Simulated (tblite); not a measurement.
Geometry relaxation, with input and output: C₃H₁₀S₂Si

System: C₃H₁₀S₂Si, SMILES CC(C)SS[SiH3].
Method: GFN2-xTB geometry optimisation, gas phase (tblite 0.8.0).

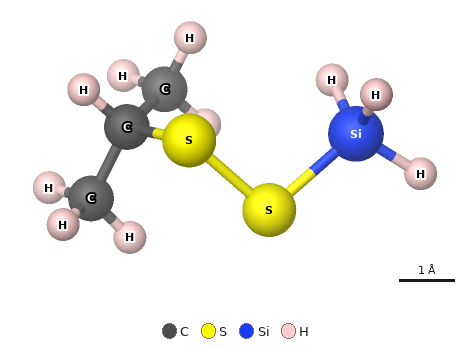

*The input geometry (ball-and-stick view, seen at a tilt).*

Bond lengths as drawn: C–C 1.51 to 1.52 Å, C–H 1.09 to 1.11 Å, C–S 1.85 Å, H–Si 1.48 to 1.49 Å, S–S 2.04 Å and S–Si 2.15 Å.

### The input
```
{"job": {"xc": "GFN2-xTB", "basis": "xTB", "kind": "relax"}, "charge": 0, "multiplicity": 1}
C     -1.913400    -0.987000    -0.822500
C     -1.138300    -0.449100     0.362800
C     -0.881800     1.043400     0.263500
S      0.419500    -1.404400     0.620500
S      1.547200    -1.115800    -1.059000
Si     2.918600     0.381200    -0.361900
H     -1.407800    -0.800700    -1.775300
H     -2.890200    -0.481400    -0.877400
H     -2.107200    -2.062300    -0.727800
H     -1.735900    -0.630000     1.278700
H     -0.371100     1.312600    -0.664900
H     -1.851000     1.579300     0.253500
H     -0.321600     1.425700     1.122800
H      3.713100    -0.152600     0.780200
H      2.169500     1.600300     0.067200
H      3.842700     0.749700    -1.452000
```

The first line tells a small driver script what to run in tblite; the rest is the geometry in Å.

Run as:
```bash
OMP_NUM_THREADS=1 python <driver script> task.json out
```

### Log
```
step      E/eV     max force
  0    -538.48799    1.187
  1    -538.53731    0.647
  2    -538.56307    0.343
  3    -538.57046    0.341
  4    -538.58228    0.228
  5    -538.58888    0.199
  6    -538.59285    0.144
  7    -538.59547    0.178
  8    -538.59837    0.159
  9    -538.60060    0.142
 10    -538.60232    0.119
 11    -538.60377    0.126
 12    -538.60521    0.157
 13    -538.60662    0.124
 14    -538.60775    0.095
 15    -538.60864    0.118
 16    -538.60957    0.113
 17    -538.61049    0.100
 18    -538.61113    0.060
 19    -538.61154    0.057
 20    -538.61192    0.077
 21    -538.61242    0.084
 22    -538.61296    0.060
 23    -538.61331    0.043
 24    -538.61349    0.031
 25    -538.61363    0.039
 26    -538.61382    0.044
 27    -538.61404    0.053
 28    -538.61423    0.044
 29    -538.61436    0.027
 30    -538.61445    0.027
 31    -538.61453    0.026
 32    -538.61460    0.025
 33    -538.61466    0.021
 34    -538.61474    0.022
 35    -538.61484    0.028
 36    -538.61495    0.028
 37    -538.61503    0.021
 38    -538.61510    0.022
 39    -538.61516    0.025
 40    -538.61525    0.034
 41    -538.61537    0.040
 42    -538.61551    0.034
 43    -538.61563    0.024
 44    -538.61571    0.018
 45    -538.61575    0.012
 46    -538.61578    0.013
 47    -538.61582    0.014
 48    -538.61586    0.016
 49    -538.61591    0.017
 50    -538.61594    0.014
 51    -538.61597    0.014
 52    -538.61599    0.012
 53    -538.61601    0.016
 54    -538.61603    0.012
 55    -538.61604    0.009
 56    -538.61606    0.010
 57    -538.61608    0.012
 58    -538.61610    0.014
 59    -538.61612    0.012
 60    -538.61614    0.011
 61    -538.61615    0.012
 62    -538.61616    0.011
 63    -538.61618    0.009
 64    -538.61619    0.009
 65    -538.61620    0.010
 66    -538.61622    0.016
 67    -538.61625    0.020
 68    -538.61628    0.020
 69    -538.61631    0.010
 70    -538.61632    0.010
 71    -538.61634    0.011
 72    -538.61635    0.015
 73    -538.61638    0.017
 74    -538.61640    0.013
 75    -538.61642    0.007
 76    -538.61643    0.006
 77    -538.61644    0.009
 78    -538.61645    0.009
 79    -538.61646    0.010
 80    -538.61648    0.009
 81    -538.61649    0.005
 82    -538.61649    0.008
 83    -538.61650    0.008
 84    -538.61651    0.006
 85    -538.61651    0.006
 86    -538.61652    0.008
 87    -538.61653    0.009
 88    -538.61654    0.011
 89    -538.61656    0.009
 90    -538.61657    0.007
 91    -538.61658    0.008
 92    -538.61659    0.011
 93    -538.61661    0.013
 94    -538.61662    0.010
 95    -538.61664    0.010
 96    -538.61666    0.013
 97    -538.61668    0.014
 98    -538.61670    0.009
 99    -538.61671    0.006
100    -538.61671    0.005
101    -538.61672    0.010
102    -538.61672    0.011
103    -538.61673    0.007
104    -538.61673    0.004
105    -538.61674    0.004
106    -538.61674    0.007
107    -538.61675    0.010
108    -538.61675    0.009
109    -538.61676    0.007
110    -538.61677    0.007
111    -538.61678    0.010
112    -538.61679    0.013
113    -538.61681    0.011
114    -538.61682    0.010
115    -538.61683    0.010
116    -538.61685    0.016
117    -538.61686    0.018
118    -538.61687    0.010
119    -538.61688    0.006
120    -538.61688    0.004
121    -538.61688    0.004
122    -538.61688    0.004
123    -538.61689    0.003
124    -538.61689    0.004
125    -538.61689    0.004
126    -538.61689    0.003
127    -538.61689    0.004
128    -538.61689    0.002
```

### Trajectory as extended XYZ (Å, eV, eV/Å), 12 frames, from step=0 to step=128
```
16
Properties=species:S:1:pos:R:3:forces:R:3 step=0 energy=-538.48799
C    -1.9134   -0.9870   -0.8225   -0.5400  -0.0060  -0.3410
C    -1.1383   -0.4491    0.3628   -0.3060   0.1450   0.1300
C    -0.8818    1.0434    0.2635   -0.4630   0.5650  -0.0440
S     0.4195   -1.4044    0.6205   -0.1460  -0.0320   0.3320
S     1.5472   -1.1158   -1.0590   -0.1170   0.0390  -0.2390
Si    2.9186    0.3812   -0.3619    0.7020   0.7930   0.5350
H    -1.4078   -0.8007   -1.7753    0.0980  -0.0830   0.2620
H    -2.8902   -0.4814   -0.8774    0.2750  -0.1370   0.0470
H    -2.1072   -2.0623   -0.7278    0.1830   0.2770   0.0130
H    -1.7359   -0.6300    1.2787    0.5110  -0.1630  -0.2290
H    -0.3711    1.3126   -0.6649    0.0630  -0.1600   0.1710
H    -1.8510    1.5793    0.2535    0.3870  -0.2860   0.0000
H    -0.3216    1.4257    1.1228    0.0000  -0.2090  -0.2110
H     3.7131   -0.1526    0.7802   -0.4330   0.0980  -0.4090
H     2.1695    1.6003    0.0672    0.2020  -0.5630  -0.1630
H     3.8427    0.7497   -1.4520   -0.4150  -0.2780   0.1460
16
Properties=species:S:1:pos:R:3:forces:R:3 step=11 energy=-538.60377
C    -1.9232   -0.9811   -0.8292    0.0010  -0.0100   0.0020
C    -1.1544   -0.4380    0.3604    0.0350  -0.0200   0.0070
C    -0.8988    1.0534    0.2571   -0.0140   0.0080   0.0110
S     0.4201   -1.3702    0.6284   -0.0080   0.0150  -0.0370
S     1.5300   -1.0333   -1.0641    0.0110   0.0880   0.0230
Si    2.9577    0.4274   -0.3249   -0.0900  -0.0760  -0.0450
H    -1.3755   -0.8006   -1.7525    0.0460  -0.0290   0.0230
H    -2.8911   -0.4877   -0.9032    0.0080   0.0060   0.0200
H    -2.0864   -2.0506   -0.7218    0.0200  -0.0140  -0.0170
H    -1.6769   -0.6727    1.2931   -0.0250   0.0340  -0.0290
H    -0.3620    1.2856   -0.6619    0.0210  -0.0320   0.0160
H    -1.8447    1.5915    0.2396   -0.0180  -0.0050   0.0080
H    -0.3182    1.3995    1.1096    0.0070   0.0260  -0.0060
H     3.6696   -0.1789    0.7937   -0.0420   0.0270  -0.0480
H     2.1678    1.5841    0.0836    0.0800   0.0060   0.0240
H     3.7784    0.6806   -1.4993   -0.0350  -0.0230   0.0480
16
Properties=species:S:1:pos:R:3:forces:R:3 step=23 energy=-538.61331
C    -1.9039   -0.9887   -0.8256   -0.0230  -0.0150  -0.0120
C    -1.1537   -0.4393    0.3722   -0.0160   0.0110  -0.0060
C    -0.8987    1.0517    0.2593   -0.0140   0.0250   0.0110
S     0.4171   -1.3679    0.6283    0.0390   0.0120  -0.0150
S     1.4730   -0.9747   -1.0867    0.0120   0.0030   0.0140
Si    2.9346    0.4286   -0.3326   -0.0080  -0.0120   0.0050
H    -1.3355   -0.8158   -1.7382    0.0130  -0.0070   0.0130
H    -2.8693   -0.4948   -0.9184   -0.0050  -0.0020  -0.0030
H    -2.0651   -2.0582   -0.7171   -0.0070  -0.0160  -0.0020
H    -1.6885   -0.6675    1.2988   -0.0060   0.0160  -0.0120
H    -0.3536    1.2744   -0.6574    0.0020  -0.0210   0.0120
H    -1.8463    1.5863    0.2292   -0.0050   0.0020   0.0050
H    -0.3234    1.4104    1.1100   -0.0020   0.0070   0.0130
H     3.6261   -0.2055    0.7785    0.0050  -0.0360   0.0020
H     2.2243    1.6194    0.1163   -0.0020   0.0180  -0.0120
H     3.7554    0.6506   -1.5081    0.0150   0.0150  -0.0130
16
Properties=species:S:1:pos:R:3:forces:R:3 step=34 energy=-538.61474
C    -1.9022   -0.9940   -0.8249   -0.0010  -0.0040   0.0040
C    -1.1600   -0.4364    0.3749    0.0140  -0.0030  -0.0130
C    -0.9060    1.0550    0.2629   -0.0020  -0.0020   0.0070
S     0.4210   -1.3529    0.6284   -0.0010  -0.0040   0.0130
S     1.4683   -0.9612   -1.0918   -0.0120  -0.0010  -0.0150
Si    2.9392    0.4280   -0.3348    0.0190   0.0090  -0.0020
H    -1.3238   -0.8289   -1.7325   -0.0020   0.0020   0.0040
H    -2.8666   -0.5012   -0.9292   -0.0090   0.0110  -0.0070
H    -2.0653   -2.0628   -0.7114    0.0000  -0.0130   0.0100
H    -1.6956   -0.6651    1.3009    0.0110   0.0020  -0.0170
H    -0.3518    1.2730   -0.6492   -0.0110   0.0030   0.0050
H    -1.8520    1.5910    0.2269   -0.0180   0.0070  -0.0100
H    -0.3361    1.4130    1.1176   -0.0010   0.0070   0.0110
H     3.6175   -0.2368    0.7674    0.0050   0.0060  -0.0020
H     2.2423    1.6291    0.1110    0.0030  -0.0120   0.0070
H     3.7635    0.6591   -1.5078    0.0040  -0.0070   0.0040
16
Properties=species:S:1:pos:R:3:forces:R:3 step=46 energy=-538.61578
C    -1.9007   -0.9998   -0.8236   -0.0010   0.0020   0.0060
C    -1.1612   -0.4318    0.3733    0.0060  -0.0030   0.0000
C    -0.9239    1.0630    0.2672   -0.0070  -0.0030   0.0000
S     0.4294   -1.3330    0.6235   -0.0080   0.0020  -0.0010
S     1.4627   -0.9396   -1.1064    0.0050  -0.0030   0.0020
Si    2.9565    0.4219   -0.3414   -0.0070  -0.0080   0.0050
H    -1.3173   -0.8504   -1.7309   -0.0050   0.0030   0.0090
H    -2.8623   -0.5031   -0.9399    0.0050   0.0010   0.0010
H    -2.0699   -2.0664   -0.6942    0.0030   0.0040  -0.0060
H    -1.6936   -0.6673    1.2992    0.0100  -0.0010  -0.0030
H    -0.3595    1.2904   -0.6363   -0.0110   0.0020   0.0040
H    -1.8766    1.5873    0.2188    0.0010  -0.0020  -0.0070
H    -0.3710    1.4261    1.1316   -0.0040   0.0000  -0.0080
H     3.6287   -0.2579    0.7548    0.0100  -0.0070   0.0020
H     2.2642    1.6179    0.1225    0.0060   0.0110   0.0000
H     3.7869    0.6517   -1.5100   -0.0040   0.0020  -0.0020
16
Properties=species:S:1:pos:R:3:forces:R:3 step=58 energy=-538.61610
C    -1.9005   -1.0000   -0.8222    0.0000  -0.0020   0.0030
C    -1.1602   -0.4316    0.3739   -0.0120   0.0080  -0.0010
C    -0.9342    1.0649    0.2658    0.0010   0.0010   0.0020
S     0.4319   -1.3282    0.6237    0.0050   0.0070  -0.0110
S     1.4651   -0.9353   -1.1072   -0.0060  -0.0020   0.0110
Si    2.9646    0.4176   -0.3395    0.0030   0.0030   0.0000
H    -1.3164   -0.8504   -1.7290   -0.0060   0.0000   0.0040
H    -2.8614   -0.5021   -0.9389    0.0060   0.0000   0.0020
H    -2.0710   -2.0662   -0.6933    0.0050  -0.0030  -0.0050
H    -1.6887   -0.6696    1.3012   -0.0050   0.0000  -0.0010
H    -0.3694    1.2957   -0.6364   -0.0030  -0.0010   0.0030
H    -1.8914    1.5806    0.2126    0.0030  -0.0040  -0.0040
H    -0.3882    1.4357    1.1310    0.0060  -0.0020  -0.0020
H     3.6413   -0.2708    0.7491    0.0030  -0.0010  -0.0030
H     2.2824    1.6177    0.1300    0.0010  -0.0030   0.0040
H     3.7884    0.6507   -1.5123    0.0010   0.0000  -0.0010
16
Properties=species:S:1:pos:R:3:forces:R:3 step=69 energy=-538.61631
C    -1.9013   -1.0021   -0.8213    0.0010   0.0020   0.0020
C    -1.1652   -0.4300    0.3752    0.0020   0.0030   0.0000
C    -0.9428    1.0664    0.2626    0.0040   0.0020   0.0020
S     0.4312   -1.3183    0.6294    0.0010   0.0010  -0.0080
S     1.4639   -0.9270   -1.1025   -0.0080  -0.0040   0.0050
Si    2.9747    0.4154   -0.3389    0.0060   0.0020   0.0040
H    -1.3188   -0.8440   -1.7275   -0.0060  -0.0060  -0.0030
H    -2.8653   -0.5099   -0.9345   -0.0040  -0.0050  -0.0070
H    -2.0638   -2.0701   -0.6965    0.0050   0.0000  -0.0010
H    -1.6953   -0.6674    1.3017    0.0030  -0.0010   0.0000
H    -0.3788    1.2951   -0.6406    0.0020   0.0010   0.0000
H    -1.9008    1.5799    0.2074   -0.0010   0.0010   0.0010
H    -0.3964    1.4397    1.1261    0.0030   0.0080   0.0020
H     3.6612   -0.2834    0.7370    0.0000   0.0000   0.0000
H     2.2988    1.6125    0.1476    0.0030  -0.0050  -0.0010
H     3.7911    0.6523   -1.5165   -0.0090   0.0030   0.0030
16
Properties=species:S:1:pos:R:3:forces:R:3 step=81 energy=-538.61649
C    -1.9020   -1.0047   -0.8214    0.0000   0.0020   0.0030
C    -1.1687   -0.4261    0.3739    0.0040   0.0030   0.0010
C    -0.9474    1.0704    0.2596    0.0020   0.0040  -0.0020
S     0.4282   -1.3127    0.6315    0.0010   0.0010   0.0050
S     1.4624   -0.9225   -1.0988    0.0030   0.0000  -0.0020
Si    2.9817    0.4111   -0.3355   -0.0050  -0.0020  -0.0010
H    -1.3244   -0.8407   -1.7298   -0.0010  -0.0050   0.0020
H    -2.8724   -0.5247   -0.9330    0.0000   0.0000   0.0010
H    -2.0511   -2.0746   -0.6952    0.0000   0.0020  -0.0050
H    -1.6991   -0.6628    1.3005    0.0030   0.0010  -0.0010
H    -0.3836    1.2990   -0.6437    0.0010  -0.0020  -0.0050
H    -1.9057    1.5835    0.2046   -0.0010  -0.0020  -0.0020
H    -0.4003    1.4463    1.1218   -0.0020  -0.0020   0.0040
H     3.6790   -0.2960    0.7280   -0.0020  -0.0020  -0.0030
H     2.3121    1.6048    0.1666   -0.0030  -0.0010   0.0040
H     3.7835    0.6586   -1.5206    0.0000   0.0020   0.0000
16
Properties=species:S:1:pos:R:3:forces:R:3 step=93 energy=-538.61661
C    -1.9002   -1.0065   -0.8199   -0.0020   0.0020  -0.0010
C    -1.1671   -0.4227    0.3734   -0.0110   0.0060  -0.0020
C    -0.9492    1.0742    0.2544    0.0030   0.0000   0.0010
S     0.4303   -1.3056    0.6357    0.0010  -0.0050  -0.0010
S     1.4612   -0.9233   -1.0983    0.0030   0.0040  -0.0030
Si    2.9815    0.4078   -0.3336   -0.0030  -0.0040   0.0000
H    -1.3277   -0.8392   -1.7308    0.0060  -0.0020   0.0060
H    -2.8741   -0.5329   -0.9285   -0.0010   0.0020   0.0040
H    -2.0425   -2.0774   -0.6943    0.0020   0.0030   0.0030
H    -1.6973   -0.6562    1.3009   -0.0020  -0.0030  -0.0020
H    -0.3834    1.3019   -0.6480   -0.0050  -0.0040  -0.0020
H    -1.9090    1.5844    0.1963    0.0080  -0.0040  -0.0030
H    -0.4050    1.4529    1.1173   -0.0030   0.0030   0.0020
H     3.6883   -0.3114    0.7151    0.0050  -0.0020   0.0030
H     2.3127    1.5925    0.1902   -0.0040  -0.0020  -0.0010
H     3.7740    0.6706   -1.5214    0.0010   0.0050  -0.0030
16
Properties=species:S:1:pos:R:3:forces:R:3 step=104 energy=-538.61673
C    -1.8988   -1.0070   -0.8172   -0.0030  -0.0010   0.0000
C    -1.1666   -0.4193    0.3743   -0.0020   0.0000  -0.0010
C    -0.9497    1.0770    0.2492    0.0020  -0.0010  -0.0010
S     0.4313   -1.3022    0.6361    0.0020   0.0000   0.0000
S     1.4596   -0.9230   -1.1007   -0.0010  -0.0010   0.0010
Si    2.9811    0.4032   -0.3310    0.0000   0.0020   0.0000
H    -1.3269   -0.8383   -1.7282    0.0000  -0.0010   0.0020
H    -2.8748   -0.5376   -0.9248   -0.0020   0.0020  -0.0020
H    -2.0357   -2.0782   -0.6900   -0.0040  -0.0010   0.0010
H    -1.6960   -0.6506    1.3028    0.0000  -0.0020  -0.0020
H    -0.3817    1.2996   -0.6530    0.0020   0.0020   0.0000
H    -1.9098    1.5856    0.1840    0.0030  -0.0010   0.0000
H    -0.4096    1.4617    1.1119    0.0000   0.0010   0.0000
H     3.7002   -0.3262    0.7026    0.0020   0.0000   0.0000
H     2.3065    1.5754    0.2127    0.0010   0.0020   0.0020
H     3.7634    0.6888   -1.5204    0.0000   0.0010  -0.0010
16
Properties=species:S:1:pos:R:3:forces:R:3 step=116 energy=-538.61685
C    -1.9034   -1.0087   -0.8151    0.0000  -0.0020   0.0010
C    -1.1678   -0.4180    0.3729    0.0130  -0.0090   0.0030
C    -0.9466    1.0771    0.2420    0.0000  -0.0010  -0.0020
S     0.4294   -1.3035    0.6365   -0.0050   0.0020   0.0000
S     1.4625   -0.9234   -1.0971   -0.0060  -0.0010  -0.0030
Si    2.9824    0.4039   -0.3266    0.0030   0.0010   0.0030
H    -1.3298   -0.8488   -1.7265   -0.0040   0.0000  -0.0020
H    -2.8770   -0.5351   -0.9255    0.0020   0.0080  -0.0040
H    -2.0476   -2.0782   -0.6816    0.0040  -0.0040   0.0020
H    -1.6957   -0.6453    1.3031   -0.0030   0.0020   0.0000
H    -0.3733    1.2951   -0.6579    0.0030  -0.0020  -0.0060
H    -1.9052    1.5871    0.1687   -0.0030   0.0040   0.0040
H    -0.4101    1.4648    1.1056   -0.0020  -0.0010   0.0020
H     3.7221   -0.3331    0.6868    0.0020  -0.0020   0.0010
H     2.3051    1.5612    0.2444   -0.0010   0.0050   0.0000
H     3.7474    0.7138   -1.5214   -0.0010   0.0010  -0.0010
16
Properties=species:S:1:pos:R:3:forces:R:3 step=128 energy=-538.61689
C    -1.9042   -1.0097   -0.8146    0.0010   0.0000   0.0010
C    -1.1676   -0.4185    0.3727   -0.0010   0.0010   0.0000
C    -0.9450    1.0763    0.2398    0.0000  -0.0010   0.0000
S     0.4285   -1.3046    0.6371   -0.0020   0.0010  -0.0010
S     1.4608   -0.9209   -1.0961    0.0010   0.0000   0.0000
Si    2.9821    0.4049   -0.3246    0.0000   0.0010   0.0000
H    -1.3296   -0.8544   -1.7262   -0.0010  -0.0010   0.0010
H    -2.8755   -0.5316   -0.9274    0.0020   0.0000  -0.0010
H    -2.0522   -2.0784   -0.6780    0.0000   0.0010   0.0000
H    -1.6967   -0.6434    1.3028    0.0000   0.0000   0.0000
H    -0.3706    1.2921   -0.6601   -0.0020   0.0000   0.0010
H    -1.9030    1.5875    0.1657    0.0010   0.0000   0.0010
H    -0.4090    1.4643    1.1037    0.0000   0.0000  -0.0020
H     3.7272   -0.3358    0.6823   -0.0010  -0.0010   0.0000
H     2.3064    1.5599    0.2531   -0.0010   0.0000   0.0010
H     3.7408    0.7212   -1.5217    0.0010   0.0000  -0.0010
```

### Results in brief

| quantity | value |
| --- | --- |
| outcome | converged |
| total energy | −538.6169 eV |
| hardware | 1 CPU thread, shared host |
| wall time | 0.85 s |
| peak memory | 0.18 GiB |

Hardware used: one thread of Intel Xeon Platinum 8488C. The machine was shared with other jobs.
